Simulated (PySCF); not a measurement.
**C$_{3}$H$_{8}$OSSi: excited-state calculation**

C$_{3}$H$_{8}$OSSi, SMILES CC(=S)CO[SiH3], computed with TDA BLYP/def2-SVPD, vertical, IEF-PCM cyclohexane (non-equilibrium linear response), core orbitals frozen in the response (PySCF 2.14.0).

The geometry comes from this level: GFN2-xTB. It belongs to a series of runs on one base structure; here: solvent cyclohexane; BLYP/def2-SVPD; 12 states, TDA.

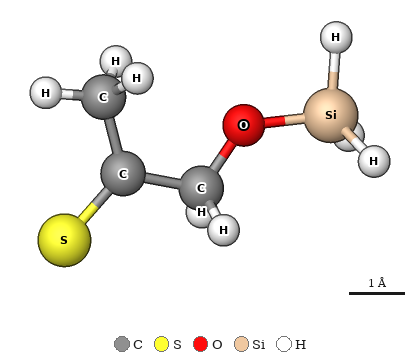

*The structure (ball-and-stick view, seen at a tilt).*

Bond lengths as drawn: C–C 1.48 to 1.50 Å, C–H 1.09 to 1.10 Å, C–O 1.39 Å, C–S 1.62 Å, H–Si 1.45 to 1.47 Å and O–Si 1.62 Å.

Input file:
```
{"job": {"kind": "uv", "xc": "BLYP", "basis": "def2-SVPD", "solvent": "cyclohexane", "nstates": 12, "ntriplets": 2, "tda": true}, "charge": 0, "multiplicity": 1}
C     -2.020355    -0.009694     0.394947
C     -1.319014    -0.303286    -0.876672
S     -2.097493    -0.720082    -2.238270
C      0.178674    -0.200912    -0.874273
O      0.676348     0.151453     0.373049
Si     2.216818     0.336795     0.853286
H     -1.661134    -0.685438     1.171976
H     -3.095532    -0.111231     0.277860
H     -1.771255     1.000333     0.722813
H      0.596810    -1.165051    -1.197643
H      0.480555     0.537888    -1.630867
H      2.975613    -0.900018     0.649654
H      1.964469     0.658118     2.246864
H      2.874817     1.410652     0.105108
```

The first line tells a small driver script what to run in PySCF; the rest is the geometry in Å.

Machine: 1 CPU thread, shared host.

Launch command:
```bash
OMP_NUM_THREADS=1 python <driver script> task.json out
```

Log:
```
coarse grid: 12552 points
cycle   1  E = -881.3273675502  dE =  5.432e-01  |g| = 8.125e-01  |ddm| = 6.025e+00
cycle   2  E = -880.7785626824  dE =  5.488e-01  |g| = 1.823e+00  |ddm| = 3.528e+00
cycle   3  E = -881.4518248680  dE = -6.733e-01  |g| = 2.103e-01  |ddm| = 2.581e+00
cycle   4  E = -881.4608682085  dE = -9.043e-03  |g| = 8.994e-02  |ddm| = 5.155e-01
cycle   5  E = -881.4623353593  dE = -1.467e-03  |g| = 5.023e-02  |ddm| = 1.743e-01
cycle   6  E = -881.4629555798  dE = -6.202e-04  |g| = 2.100e-02  |ddm| = 8.895e-02
cycle   7  E = -881.4630832862  dE = -1.277e-04  |g| = 2.619e-03  |ddm| = 3.167e-02
cycle   8  E = -881.4630851732  dE = -1.887e-06  |g| = 6.940e-04  |ddm| = 7.028e-03
final grid: 111480 points
cycle   9  E = -881.6044180536  dE = -4.021e-05  |g| = 7.952e-03  |ddm| = 1.471e-01
cycle  10  E = -881.6043769712  dE =  4.108e-05  |g| = 1.542e-02  |ddm| = 2.835e-02
cycle  11  E = -881.6044282316  dE = -5.126e-05  |g| = 3.729e-03  |ddm| = 2.012e-02
cycle  12  E = -881.6044323648  dE = -4.133e-06  |g| = 7.077e-04  |ddm| = 5.372e-03
cycle  13  E = -881.6044324564  dE = -9.162e-08  |g| = 2.537e-04  |ddm| = 1.206e-03
cycle  14  E = -881.6044324736  dE = -1.721e-08  |g| = 5.529e-05  |ddm| = 4.350e-04
cycle  15  E = -881.6044324744  dE = -8.349e-10  |g| = 1.251e-05  |ddm| = 1.165e-04
```

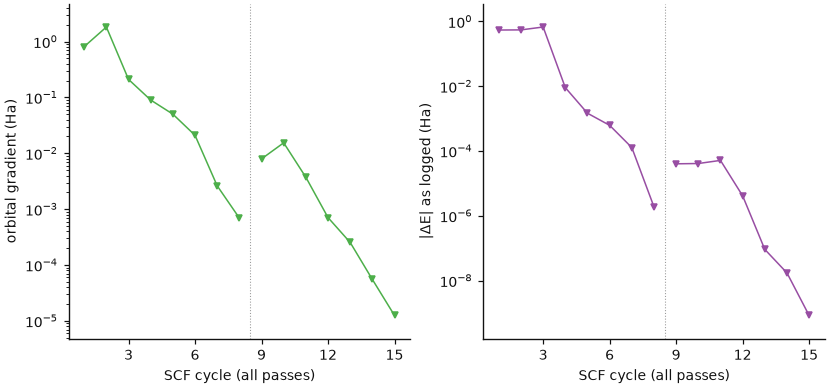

*Convergence of the self-consistent field: orbital gradient and size of the energy change against the SCF cycle. The dotted line marks the change from a coarse to the final integration grid.*

The first 8 cycles use a coarse grid, the final grid takes over at cycle 9, and the field converges after 15 cycles in all.

```
converged SCF energy = -881.6044324744

Static polarisability (au): isotropic 105.551, principal 79.853 102.465 134.335

Singlet excitations
state   eV       nm        f      main configurations
  1   2.5072    494.5   0.00000   H->L 1.00
  2   4.0952    302.8   0.04362   H-1->L 0.71, H-2->L 0.28
  3   4.4455    278.9   0.00972   H->L+1 0.99
  4   4.7746    259.7   0.00061   H-3->L 0.99
  5   5.2455    236.4   0.04678   H->L+2 1.00
  6   5.5773    222.3   0.11816   H->L+3 0.39, H-2->L 0.31, H-5->L 0.10
  7   5.6792    218.3   0.14322   H->L+3 0.60, H-2->L 0.15, H-5->L 0.10
  8   5.8259    212.8   0.00043   H-1->L+1 1.00
  9   5.8478    212.0   0.08764   H->L+4 0.91
 10   5.8879    210.6   0.00015   H-4->L 0.96
 11   6.0129    206.2   0.00004   H->L+5 1.00
 12   6.1295    202.3   0.00335   H->L+6 0.88, H->L+7 0.08

Triplet excitations (Tamm-Dancoff, eV): 2.1061 3.2013
```

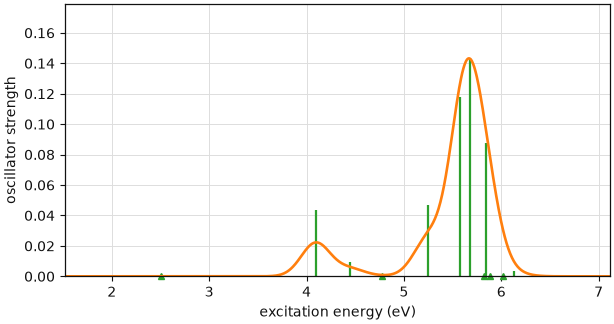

*Computed excitations as sticks (degenerate states added up, dark ones marked on the axis), with a Gaussian envelope of 0.35 eV full width at half maximum, scaled to the tallest.*

Of the 12 states the lowest lies at 2.51 eV (f = 0.000); the strongest line is at 5.68 eV, or 218 nm (f = 0.143).

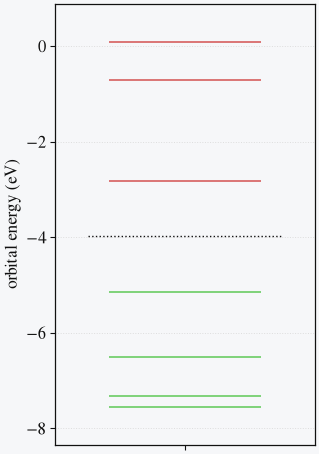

*Orbital energies near the frontier; the dotted line parts filled from empty levels, and levels within 0.02 eV of each other stand side by side.*

Highest filled −5.15 eV, lowest empty −2.82 eV, 2.33 eV apart.

Key numbers:

- outcome: converged
- total energy: −881.604432 hartree
- HOMO: −5.15 eV
- LUMO: −2.82 eV
- dipole moment: 2.86 D
- mean polarisability: 105.55 a.u.
- lowest singlet excitation: 2.51 eV
- wall time: 29 s
- peak memory: 0.77 GiB

Notes:

Settings chosen away from the usual ones: solvent cyclohexane; BLYP/def2-SVPD; 12 states, TDA.

Hardware used: one thread of Arm Neoverse N1. The machine was shared with other jobs.
